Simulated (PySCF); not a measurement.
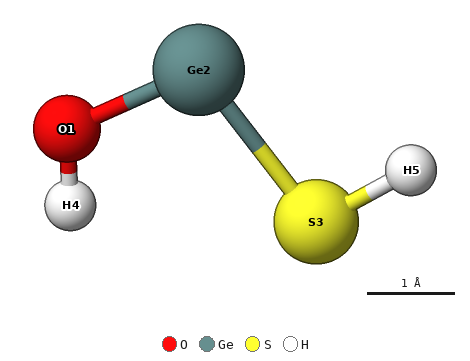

Fig. 1: The structure (ball-and-stick view, seen at a tilt; atoms are numbered from 1 in the order of the input). Sticks mark near contacts. Bond lengths as drawn: Ge–O 1.78 Å, Ge–S 2.26 Å, H–O 0.96 Å and H–S 1.34 Å.

**Polarizability calculation, with input and output: GeH$_{2}$SO**

System: GeH$_{2}$SO, SMILES [OH][Ge][SH].
Method: HF/6-31G*, RHF (PySCF 2.14.0).

The geometry comes from this level: PBE0-D4/def2-TZVP.

**What the program printed**
```
PySCF version 2.14.0

[INPUT] num. atoms = 5
[INPUT] num. electrons = 58
[INPUT] charge = 0
[INPUT] spin (= nelec alpha-beta = 2S) = 0
[INPUT] symmetry False subgroup None
[INPUT] Mole.unit = angstrom
[INPUT] Symbol           X                Y                Z      unit          X                Y                Z       unit  Magmom
[INPUT]  1 O     -1.346000000000  -1.001300000000   0.399800000000 AA   -2.543571363665  -1.892182768527   0.755512504601 Bohr   0.0
[INPUT]  2 Ge    -0.897400000000   0.628900000000  -0.164200000000 AA   -1.695840224185   1.188448759739  -0.310293029654 Bohr   0.0
[INPUT]  3 S      1.343300000000   0.336500000000  -0.206300000000 AA    2.538469103128   0.635892840916  -0.389850499498 Bohr   0.0
[INPUT]  4 H     -0.632500000000  -1.625200000000   0.561400000000 AA   -1.195251773787  -3.071182897643   1.060892246331 Bohr   0.0
[INPUT]  5 H      1.582700000000   1.587400000000  -0.632100000000 AA    2.990869537349   2.999751250135  -1.194495883338 Bohr   0.0

nuclear repulsion = 246.184723634284
number of shells = 30
number of NR pGTOs = 181
number of NR cGTOs = 68
basis = 6-31g*
ecp = {}

******** <class 'pyscf.scf.hf.RHF'> ********
method = RHF
initial guess = minao
damping factor = 0
level_shift factor = 0
DIIS = <class 'pyscf.scf.diis.CDIIS'>
diis_start_cycle = 1
diis_space = 8
diis_damp = 0
SCF conv_tol = 0.001
SCF conv_tol_grad = None
SCF max_cycles = 50
direct_scf = True
direct_scf_tol = 1e-13
Set gradient conv threshold to 0.0316228
Initial guess from minao.
init E= -2547.94599695141
  HOMO = -0.254471807999759  LUMO = -0.021457531532822  gap/eV = 6.34064
cycle= 1 E= -2548.56893254123  delta_E= -0.623  |g|= 0.571  |ddm|= 2.16
  HOMO = -0.360051862801304  LUMO = 0.0179956262872367  gap/eV = 10.28720
cycle= 2 E= -2548.62021274786  delta_E= -0.0513  |g|= 0.404  |ddm|= 0.797
  HOMO = -0.355763024012901  LUMO = 0.0293199494917133  gap/eV = 10.47864
cycle= 3 E= -2548.65099678392  delta_E= -0.0308  |g|= 0.0461  |ddm|= 0.277
  HOMO = -0.355930894566483  LUMO = 0.0355387214004965  gap/eV = 10.65243
cycle= 4 E= -2548.65200797625  delta_E= -0.00101  |g|= 0.0139  |ddm|= 0.0904
  HOMO = -0.355907947894678  LUMO = 0.0348485278081392  gap/eV = 10.63303
cycle= 5 E= -2548.65215171788  delta_E= -0.000144  |g|= 0.00462  |ddm|= 0.0403
  HOMO = -0.356047187946507  LUMO = 0.0351278804862676  gap/eV = 10.64442
```

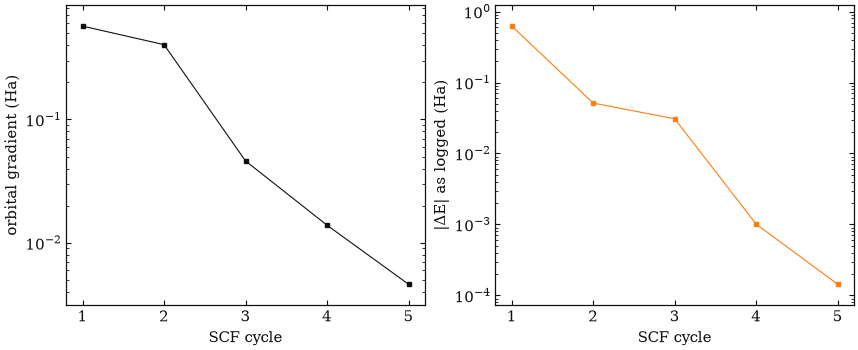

Fig. 2: Convergence of the self-consistent field: orbital gradient and size of the energy change against the SCF cycle. The residual falls at every step.

```
Extra cycle  E= -2548.65216701754  delta_E= -1.53e-05  |g|= 0.00245  |ddm|= 0.011
converged SCF energy = -2548.65216701754
E = -2548.6521670175 Eh
Isotropic polarizability 46.3364711774
Polarizability anisotropy 26.7219024627
isotropic polarizability 46.3365 bohr^3
```

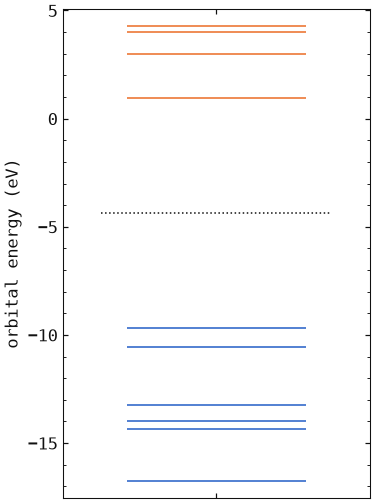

Fig. 3: Orbital energies near the frontier; the dotted line parts filled from empty levels, and levels within 0.02 eV of each other stand side by side. Highest filled −9.69 eV, lowest empty 0.96 eV, 10.65 eV apart.

The run was set up as follows.

**Input file (job.py)**
```python
import numpy
from pyscf import gto
from pyscf.prop.polarizability import rhf

mol = gto.M(
    atom='start.xyz',
    verbose=4,
    basis='6-31g*',
    charge=0,
    max_memory=1860,
)

calc0 = mol.RHF()
calc0.conv_tol = 0.001
calc0.kernel()

e_final = calc0.e_tot
print('E = %.10f Eh' % e_final)
pol = rhf.Polarizability(calc0)
alpha = pol.polarizability()
print('isotropic polarizability %.4f bohr^3' % (numpy.trace(alpha) / 3))
alpha_w = pol.polarizability_with_freq(freq=0.0774)
beta = pol.hyper_polarizability()
```

**File start.xyz**
```
5

O     -1.346000    -1.001300     0.399800
Ge    -0.897400     0.628900    -0.164200
S      1.343300     0.336500    -0.206300
H     -0.632500    -1.625200     0.561400
H      1.582700     1.587400    -0.632100
```

Command:
```bash
OMP_NUM_THREADS=1 python job.py
```

**Results in brief**

| quantity | value |
| --- | --- |
| outcome | converged |
| total energy | −2548.652167 hartree |
| basis functions | 68 |
| HOMO | −9.69 eV |
| LUMO | 0.96 eV |
| dipole moment | 1.02 D |
| hardware | 1 thread of Arm Neoverse V1, 24 GiB of memory available, shared host |
| wall time | 27 s |
| peak memory | 0.14 GiB |
